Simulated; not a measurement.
A series of calculations on BN$_{2}$H$_{7}$O

**1. Relaxation**

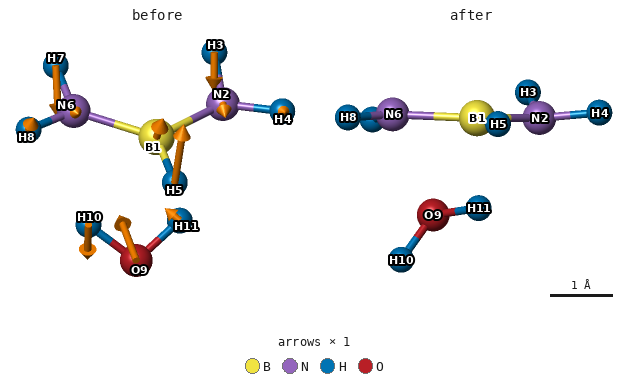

The structure of BN$_{2}$H$_{7}$O before (left) and after (right) a relaxation, at one scale. The orange arrows give the displacements, at their true length.

A ball-and-stick model, seen at a tilt.

The run was meant to prepare an end point of a later path (reaction) calculation, from a guessed geometry; whether the relaxed structure still is that end point isn't judged here.

All numbers below come from RKS B3LYP/6-31G*.

Input
```yaml
crystal:
  periodic: [false, false, false]
  atoms:
    - { symbol: B, position_ang: [-0.055339, -0.014383, 0.176474] }
    - { symbol: "N", position_ang: [-0.049035, -0.29141, 1.642134] }
    - { symbol: H, position_ang: [-0.780205, -0.837958, 2.078991] }
    - { symbol: H, position_ang: [0.840288, -0.400039, 2.108842] }
    - { symbol: H, position_ang: [0.962193, 0.295863, -0.358567] }
    - { symbol: "N", position_ang: [-1.241018, -0.188209, -0.581158] }
    - { symbol: H, position_ang: [-2.093203, -0.593846, -0.219193] }
    - { symbol: H, position_ang: [-1.251383, -0.064538, -1.582302] }
    - { symbol: O, position_ang: [-0.647064, 2.490318, 0.688379] }
    - { symbol: H, position_ang: [-1.326489, 2.012241, 0.187999] }
    - { symbol: H, position_ang: [-0.531446, 1.908962, 1.477203] }
basis:
  gaussian: { orbitals: "6-31G*" }
hamiltonian:
  xc: b3lyp
relax:
  f_tol: 0.03
  max_steps: 50
```

Launched with:
```bash
dft run input.yaml --threads 1 --pin off --max-ram 2048MiB --backend cpu --events-out ev --progress --plain --runs-dir out
```

Question: What changed between the two?

Answer: After 29 accepted moves (37 points after the start) the energy has fallen by 22.2 kJ/mol. Largest force component: 1.7 eV/Å at the start, 0.024 eV/Å at the end. The line search rejected the trial steps at points 8, 11, 15, 22, 28, 30, 33, 34 of the run, counted from 0. The forces were under the threshold at step 35 (counted from 0), but the run went on from there. O9 moves most after the best rigid fit: 1.18 Å. By element the largest moves are O 1.18 Å, H 1.13 Å, B 0.47 Å, N 0.31 Å. Near-neighbour distances that change, for instance: B1–N2 1.492 → 1.435 Å, O9–H11 0.987 → 0.977 Å, B1–N6 1.418 → 1.409 Å, B1–H5 1.191 → 1.199 Å. Bond angles that change, for instance: B1–N6–H7 124.3° → 121.9°.

Limits of the set-up: the start holds two separate molecules, 2.3 Å apart at their closest, whose relative position is a soft coordinate and is computed without a dispersion correction.

**2. Relaxation**

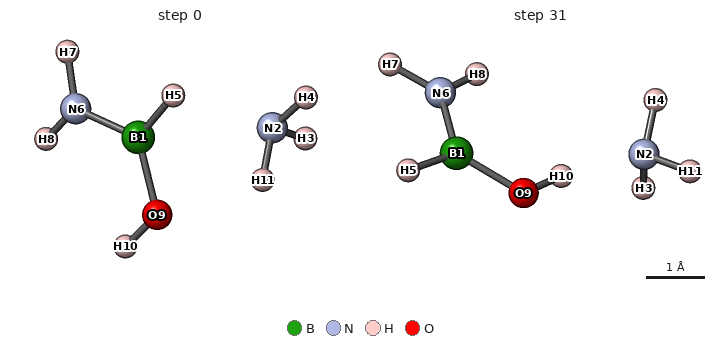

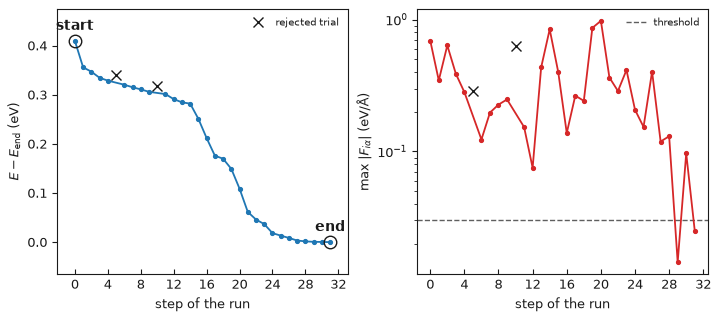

First and last geometry of a relaxation of BN2H7O, with the history of the run. The picture is a ball-and-stick view, seen at a tilt.

The run was meant to prepare an end point of a later path (reaction) calculation, from a guessed geometry; whether the relaxed structure still is that end point isn't judged here.

All numbers below come from RKS B3LYP/6-31G*. Settings: no spin polarisation; force threshold 0.03 eV/Å; at most 50 steps.

What do the curves and the structures tell?

Answer. It converged. The atom that moves furthest after the best rigid fit is H5 (2.57 Å). Largest moves by element: H 2.57 Å, B 0.82 Å, N 0.52 Å, O 0.45 Å. Among the contacts that change: B1–O9 1.395 → 1.363 Å, N2–H11 1.037 → 1.019 Å, O9–H10 0.970 → 0.986 Å, B1–N6 1.409 → 1.419 Å. Over 29 accepted moves (31 points after the start) the energy falls by 0.410 eV. The largest force component goes from 0.69 to 0.025 eV/Å. The line search rejected the trial steps at points 5, 10 of the run, counted from 0. The forces were under the threshold at step 29 (counted from 0), but the run went on from there.

Limits of the set-up: the start holds two separate molecules, 2.2 Å apart at their closest, whose relative position is a soft coordinate and is computed without a dispersion correction.

**3. Path**

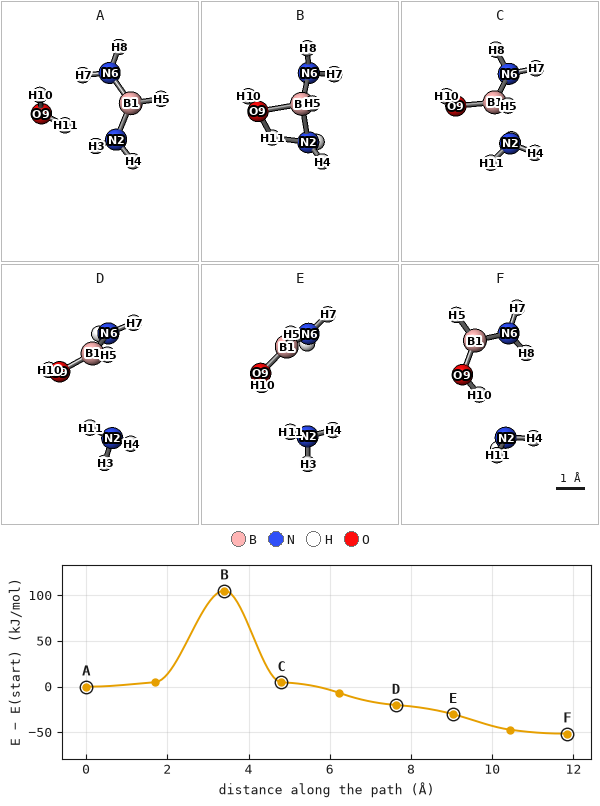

A search for the minimum-energy path of BN2H7O by the nudged elastic band. Images are numbered from 0 (start) to 8 (end). Frames A to F are images 0, 2, 3, 5, 6, 8. Style: ball-and-stick. Shown at a tilt.

Level of theory: RKS B3LYP/6-31G*. Settings: 7 movable images; climbing image; force threshold 0.05 eV/Å; iteration limit 60; starting path through a guess of the saddle point.

Question: Describe the mechanism and the energy profile.

Answer: The highest point, image 2, lies 105.2 kJ/mol above the start and 156.7 kJ/mol above the end; the end is at −51.5 kJ/mol relative to the start. Breaking: B1–N2 (1.44 → 1.58 at the top → 3.75 Å), O9–H11 (0.98 → 1.20 at the top → 3.20 Å). Forming: B1–O9 (3.36 → 1.64 at the top → 1.36 Å), N2–H11 (2.15 → 1.35 at the top → 1.02 Å). The band converged in 30 iterations, with a climbing image at the top.

The run took 5.2 min on 1 thread of AMD EPYC 9R45 96-Core Processor (Zen 5) (shared host), peak memory 0.19 GiB.
